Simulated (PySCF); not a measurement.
**C3H10OS2Si2: density, localisation and related maps**

Input file:

```
{"job": {"kind": "nmr", "xc": "PBE0", "basis": "pcSseg-1"}, "charge": 0, "multiplicity": 1}
C     -3.618754     0.783437    -1.009006
C     -2.812157    -0.035217    -0.059737
S     -3.470840    -1.009885     1.059547
O     -1.508582     0.083306    -0.186590
Si    -0.414654    -0.740901     0.751200
C      1.212537    -0.083687     0.052399
S      2.521328    -0.953426     0.976755
Si     4.238535     0.059635     0.186956
H     -3.359987     1.836405    -0.897867
H     -3.382505     0.494550    -2.033246
H     -4.678530     0.641190    -0.822730
H     -0.568948    -0.361668     2.150730
H     -0.552950    -2.173383     0.520929
H      1.346795    -0.299252    -1.004918
H      1.339767     0.984436     0.210883
H      5.364097    -0.583481     0.834782
H      4.105861     1.474779     0.520852
H      4.230227    -0.110521    -1.262596
```

Launched as:

```sh
OMP_NUM_THREADS=1 python probes_run.py task.json out
```

Geometry: GFN2-xTB.

Theory: PBE0/pcSseg-1, SCF density, gas phase, non-relativistic in PySCF.

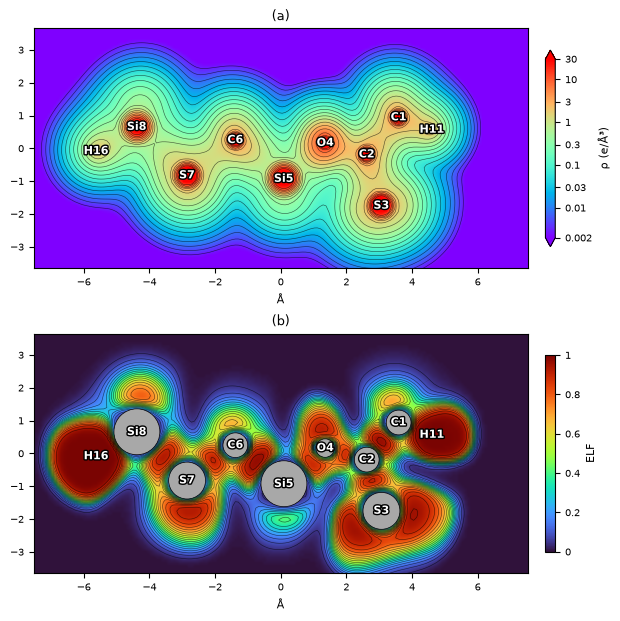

Figure 1. (a) electron density; (b) electron localisation function on the plane of atoms C1, C2 and O4. Grey discs cover the atomic cores in the ELF map.

> What does the map show?

- Atoms in the plane: C, S, O, Si and H.
- C–O (1.32 Å): ρ is about 2.5 e/Å³ halfway; the ELF peaks at about 0.90 between the atoms (a polar covalent bond).
- C–C (1.49 Å): ρ is about 1.8 e/Å³ halfway; the ELF peaks at about 0.95 between the atoms (localised, covalent bonding).
- C–S (1.62 Å): ρ at the midpoint is about 1.6 e/Å³; the ELF peaks at about 0.90 between the atoms; a covalent bond.
- Si–O (1.66 Å): ρ is about 1.1 e/Å³ halfway; the ELF peaks at about 0.90 between the atoms: a shared but strongly polarised pair.
- C–Si (1.89 Å): the density is about 0.95 e/Å³ at the midpoint; the ELF peaks at about 0.95 between the atoms: localised, covalent bonding.
- The ELF also peaks beside S3, S7 and O4, away from the bonds: lone-pair regions.

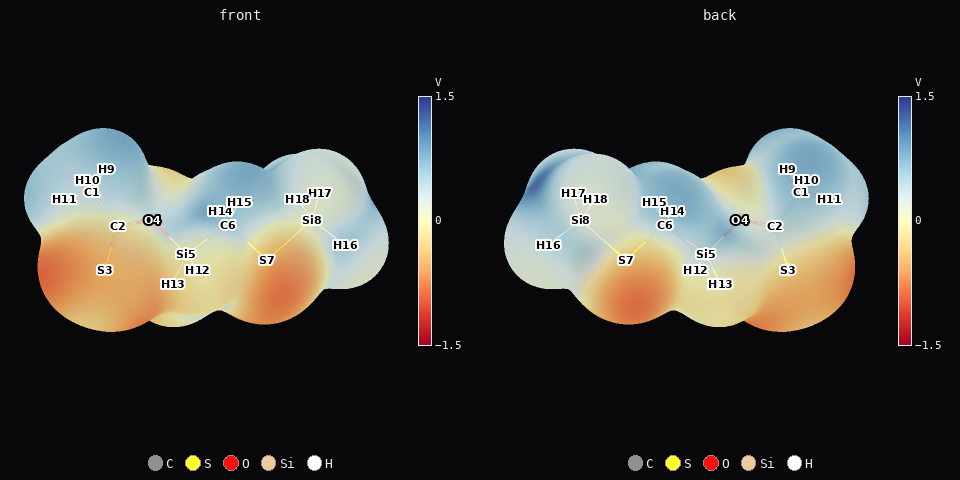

Figure 2. The molecular electrostatic potential painted on the density surface at 0.001 e/bohr³, seen from the front and from behind; the colour scale runs from red (negative) to blue (positive).

> Where is the surface potential most negative and most positive?

The most negative region (about −0.9 V) lies over S3 and S7, the most positive (about +1.2 V) over Si8.

> How polar is the molecule by this calculation?

Its dipole moment is 3.67 D.

Run time: the PBE0/pcSseg-1 NMR shielding run behind this (18 atoms in its input) took 97 s (wall time) on one thread of Arm Neoverse N1, with a peak memory of 0.95 GiB. The host was shared with other jobs.
